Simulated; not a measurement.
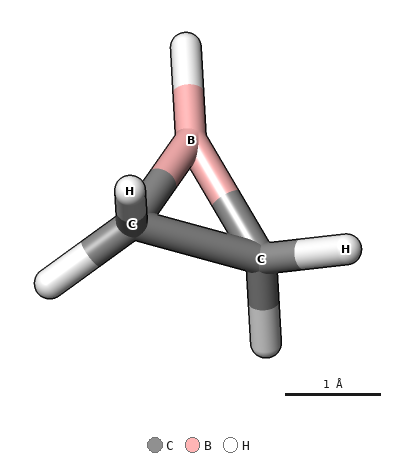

*The structure as given in the input (stick view, seen at a tilt).*

Single-point calculation of C2H5B

The run: single-point calculation of C2H5B. Method and program: B3LYP/def2-TZVP, RKS.

The geometry was optimised with PBE0/def2-SVP.

### Input
```yaml
crystal:
  periodic: [false, false, false]
  atoms:
    - {symbol: C, position_ang: [-0.745019, 0.382073, -0.636543]}
    - {symbol: B, position_ang: [0.599160, 0.751721, -0.004246]}
    - {symbol: C, position_ang: [-0.127265, -0.518931, 0.444089]}
    - {symbol: H, position_ang: [-0.773341, 0.006668, -1.666926]}
    - {symbol: H, position_ang: [-1.644120, 0.956239, -0.380871]}
    - {symbol: H, position_ang: [1.535522, 1.494025, 0.079498]}
    - {symbol: H, position_ang: [0.256181, -1.501359, 0.142245]}
    - {symbol: H, position_ang: [-0.608719, -0.547836, 1.429354]}
basis:
  gaussian: {orbitals: def2-TZVP}
hamiltonian: {xc: {name: B3LYP}}
total_charge: 0
```

Run on 1 thread of Arm Neoverse V1, 24 GiB of memory available, shared host.

Launch command:
```bash
dft run job.yaml --threads 1 --pin off --max-ram 3480MiB --events-out events.jsonl --progress --plain --runs-dir runs
```

### Output
```
Functional definition: B3LYP
  name "B3LYP"
  parameter a0 = 0.2
  parameter ax = 0.72
  parameter ac = 0.81
  exchange = (1 - a0 - ax)*slater_x + ax*b88_x + a0*exact_x
  correlation = (1 - ac)*vwn_rpa_c + ac*lyp_c
749 factors; their error is unknown
mean field evaluation 1: about -2821.9612 eV, gradient 6.3e1 eV
mean field evaluation 2: about -2812.2821 eV, gradient 8.4e1 eV
mean field evaluation 4: about -2831.3480 eV, gradient 1.2e0 eV
mean field evaluation 8: about -2831.3335 eV, gradient 4.8e-2 eV
mean field -2831.33353694 eV, -104.0495883359 hartree, gradient 1.4e-5 eV, S^2 0.000000; 0 other end points of the search recorded, 0 dependent functions left out
reference -2831.33377150 eV, -104.0495969556 hartree; 11, 11 occupied and 112, 112 virtual orbitals, 749 factors
Total energy: -2831.33377150 eV, -104.0495969556 hartree
```

### Results in brief

- outcome: converged
- total energy: −104.049597 hartree
- basis functions: 123
- SCF solution under orbital rotations: stable
- wall time: 2.6 s
- peak memory: 0.16 GiB
